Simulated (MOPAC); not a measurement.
**C3H4F2 (SMILES C=CC(F)F) at PM6**

What is the vertical ionisation energy of C3H4F2 at PM6? 

The calculation is run with MOPAC 23.2.5.

1 further run of the same task is left out (set aside as unsound or not needed).

## Step 1: The system as given

C3H4F2: 9 atoms, total charge 0, spin state singlet. SMILES: `C=CC(F)F`. Geometry: optimised at PM6. This is one conformer, not always the lowest.

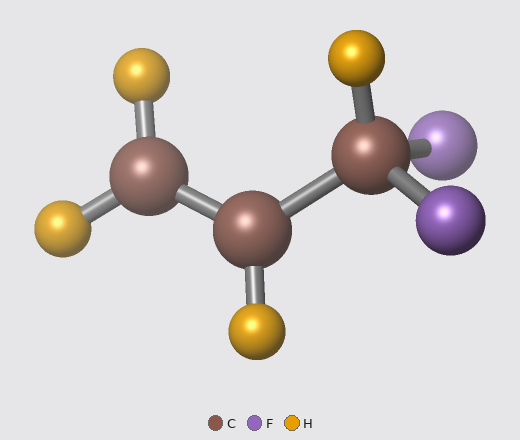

The structure, seen from a chosen angle (carbon brown, fluorine purple, hydrogen amber).

## Step 2: Vibrational wavenumbers at PM6

File c3h4f2.mop:

```
THERMO(298,398,100) FORCE PM6 AUX(PRECISION=6) T=10M THREADS=1
C3H4F2, PM6

C -0.695494 1 -0.814258 1 -1.020508 1
C 0.346119 1 -0.291815 1 -0.380133 1
C 0.171639 1 0.612291 1 0.808297 1
F -0.041269 1 1.892167 1 0.396751 1
F 1.337957 1 0.740833 1 1.495645 1
H -1.728557 1 -0.637938 1 -0.747667 1
H -0.591076 1 -1.461655 1 -1.883254 1
H 1.377833 1 -0.481779 1 -0.688943 1
H -0.632176 1 0.326161 1 1.524604 1
```

Command:

```console
$ mopac c3h4f2.mop
```

c3h4f2.out:

```text
MOPAC v23.2.5
PM6 CALCULATION RESULTS
[...]
           Empirical Formula: C3 H4 F2  =     9 atoms
      MOLECULAR POINT GROUP   :   C1
[...]
 DIPOLE           X         Y         Z       TOTAL
 POINT-CHG.    -2.344    -0.516     1.257     2.709
 HYBRID         0.201     0.028    -0.189     0.277
 SUM           -2.143    -0.488     1.068     2.443
          GRADIENT NORM =   0.11271
[...]
          ZERO POINT ENERGY      38.813 KCAL/MOL
[...]
 FREQUENCY            44.82         C 1 -- C 2         +32.9% (933.9%)      0.0%
[...]
 FREQUENCY           267.63         C 1 -- C 2         +21.5% (171.4%)      0.0%
[...]
 FREQUENCY          2649.01         C 3 -- H 9         +97.0% ( 99.7%)    100.0%
[...]
 FREQUENCY          2715.23         C 1 -- H 7         +51.0% ( 73.7%)     98.3%
[...]
 FREQUENCY          2751.60         C 2 -- H 8         +79.3% ( 90.5%)     99.7%
[...]
 FREQUENCY          2807.26         C 1 -- H 7         +43.3% ( 69.1%)     89.9%
[...]
   TEMP. (K)   PARTITION FUNCTION   H.O.F.    ENTHALPY  HEAT CAPACITY ENTROPY
                                   KCAL/MOL   CAL/MOLE    CAL/K/MOL  CAL/K/MOL
 298.00  VIB.     0.1132D+02                  1546.4590    11.2225    10.0121
         ROT.     0.8353D+05                   888.2803     2.9808    25.5017
         INT.     0.9458D+06                  2434.7393    14.2033    35.5138
         TRA.     0.6668D+27                  1480.4672     4.9680    38.9775
         TOT.                      -90.991    3915.2064    19.1713    74.4913
 298.00  VIB.     0.1132D+02                  1546.4590    11.2225    10.0121
         ROT.     0.8353D+05                   888.2803     2.9808    25.5017
[...]
           FORCE CONSTANT IN CARTESIAN COORDINATES (Millidynes/A)
    ATOM   CHEMICAL       X               Y               Z
   NUMBER   SYMBOL  FORCE CONSTANT  FORCE CONSTANT  FORCE CONSTANT
      1       C       22.634391        6.488466        2.063293
      2       C       23.089350        7.352023        2.427199
      3       C        8.475866        7.492763        7.545161
      4       F        0.947419        1.441752        6.406167
      5       F        6.506095        0.953918        1.437787
      6       H        1.940706        2.984652        0.360374
      7       H        1.855060        3.056729        0.357645
      8       H        1.830768        3.223395        0.359154
      9       H        1.184215        2.447808        1.809277
[...]
 * JOB ENDED NORMALLY *
[...]
```

Wall time 0.16 s (1 thread of Arm Neoverse N1, shared host).

## Step 3: The doublet cation: a single-point energy at PM6

File run.mop:

```
DISP UHF DOUBLET CHARGE=1 1SCF PM6 AUX(PRECISION=9) THREADS=1
job C3H4F2

C     -0.695494 1    -0.814258 1    -1.020508 1
C      0.346119 1    -0.291815 1    -0.380133 1
C      0.171639 1     0.612291 1     0.808297 1
F     -0.041269 1     1.892167 1     0.396751 1
F      1.337957 1     0.740833 1     1.495645 1
H     -1.728557 1    -0.637938 1    -0.747667 1
H     -0.591076 1    -1.461655 1    -1.883254 1
H      1.377833 1    -0.481779 1    -0.688943 1
H     -0.632176 1     0.326161 1     1.524604 1
```

Command:

```console
$ mopac run.mop
```

run.out:

```text
MOPAC v23.2.5
PM6 CALCULATION RESULTS
[...]
           Empirical Formula: C3 H4 F2  =     9 atoms
      MOLECULAR POINT GROUP   :   C1
[...]
     SCF FIELD WAS ACHIEVED
[...]
                              SUM =        158.96806 KCAL/MOL = FINAL HEAT OF FORMATION
          TOTAL ENERGY            =      -1352.92143 EV
          ELECTRONIC ENERGY       =      -3648.30090 EV
          CORE-CORE REPULSION     =       2295.37947 EV
          COSMO AREA              =        107.30 SQUARE ANGSTROMS
          COSMO VOLUME            =         91.24 CUBIC ANGSTROMS
          IONIZATION POTENTIAL    =         18.759875 EV
          ALPHA SOMO LUMO (EV)    =        -18.760 -7.894
          BETA  SOMO LUMO (EV)    =        -18.804-10.426
          NO. OF ALPHA ELECTRONS  =         15
          NO. OF BETA  ELECTRONS  =         14
          MOLECULAR WEIGHT        =         78.0614         POINT GROUP:  C1
[...]
                             CARTESIAN COORDINATES
   1    C       -0.695494000    -0.814258000    -1.020508000
   2    C        0.346119000    -0.291815000    -0.380133000
   3    C        0.171639000     0.612291000     0.808297000
   4    F       -0.041269000     1.892167000     0.396751000
   5    F        1.337957000     0.740833000     1.495645000
   6    H       -1.728557000    -0.637938000    -0.747667000
   7    H       -0.591076000    -1.461655000    -1.883254000
   8    H        1.377833000    -0.481779000    -0.688943000
   9    H       -0.632176000     0.326161000     1.524604000
           Empirical Formula: C3 H4 F2  =     9 atoms
      MOLECULAR POINT GROUP   :   C1
[...]
              NET ATOMIC CHARGES AND DIPOLE CONTRIBUTIONS
  ATOM NO.   TYPE          CHARGE      No. of ELECS.   s-Pop       p-Pop
    1          C           0.045087        3.9549     1.17911     2.77581
    2          C           0.127838        3.8722     1.18595     2.68621
    3          C           0.079260        3.9207     1.16542     2.75532
    4          F          -0.053339        7.0533     1.97560     5.07774
    5          F          -0.074454        7.0745     1.97496     5.09949
    6          H           0.215507        0.7845     0.78449
    7          H           0.219996        0.7800     0.78000
    8          H           0.229054        0.7709     0.77095
    9          H           0.211050        0.7889     0.78895
 DIPOLE           X         Y         Z       TOTAL
 POINT-CHG.    -3.166    -5.850    -4.423     7.988
 HYBRID         0.134     0.016    -0.187     0.231
 SUM           -3.032    -5.833    -4.610     8.029
[...]
                    (S**2)  =    0.751518
[...]
 * JOB ENDED NORMALLY *
[...]
```

Run time: 0.04 s. Hardware: 1 thread of Arm Neoverse N1, shared host.

## Step 4: Summary of results

Level: PM6.

| quantity | value |
| --- | --- |
| run 2, PM6: heat of formation | -91.0 kcal/mol |
| run 2, PM6: lowest harmonic wavenumber | 45 cm⁻¹ |
| run 2, PM6: highest harmonic wavenumber | 2807 cm⁻¹ |
| run 2, PM6: zero-point energy | 162.4 kJ/mol |
| doublet cation: total energy | -49.71895 Eh |
| doublet cation: HOMO energy (over α and β) | -18.76 eV |
| doublet cation: heat of formation | 159.0 kcal/mol |
| doublet cation: ⟨S²⟩ | 0.752 |
| vertical ionisation energy (to the doublet cation) | 10.839 eV |

**Reading.** Removing an electron at fixed nuclei costs 10.84 eV (1046 kJ/mol). All 21 modes (run 2, PM6) are real, so the shape is a minimum at this level.
